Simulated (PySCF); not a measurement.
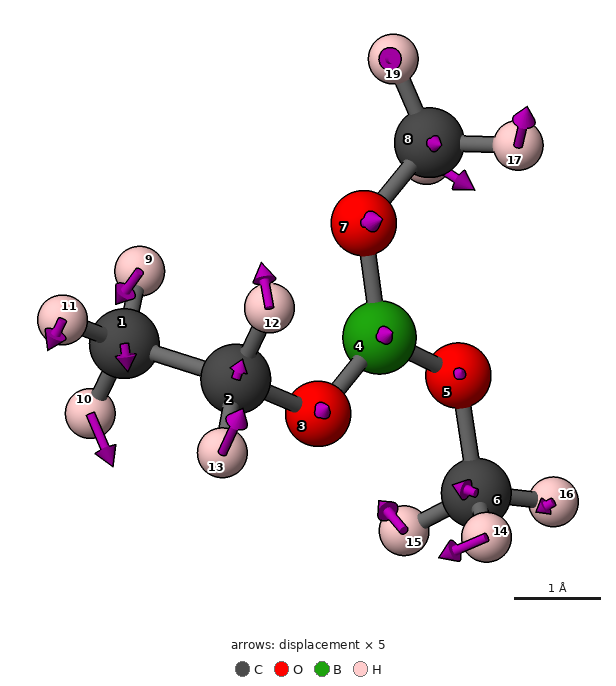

This is a relaxation of C$_{4}$H$_{11}$BO$_{3}$. The starting structure is drawn; purple arrows show the displacements, 5 times their true length. The two geometries are superimposed by the best rigid fit.

The picture is a ball-and-stick view, seen at a tilt.

The start comes from GFN2-xTB.

The calculation used PySCF 2.14.0, density-fitted response routines, PBE0-D3(BJ)/def2-SVP geometry optimisation, gas phase. 

Which element moves most?

Hydrogen: up to 0.15 Å, against 0.07 Å for carbon.

What did the optimiser do to the structure, and how much energy did it gain?

After 4 geometry steps the energy has fallen by 0.038 eV. The largest move after the best rigid fit is that of an H atom, 0.15 Å. By element the largest moves are H 0.15 Å, C 0.07 Å, O 0.07 Å, B 0.05 Å. Some distances before and after: C–C 1.524 → 1.513 Å, C–H 1.092 → 1.101 Å, C–O 1.410 → 1.403 Å.

The PBE0-D3(BJ)/def2-SVP geometry optimisation behind this (19 atoms in its input) took 2.7 min of wall time on one thread (processor not recorded).
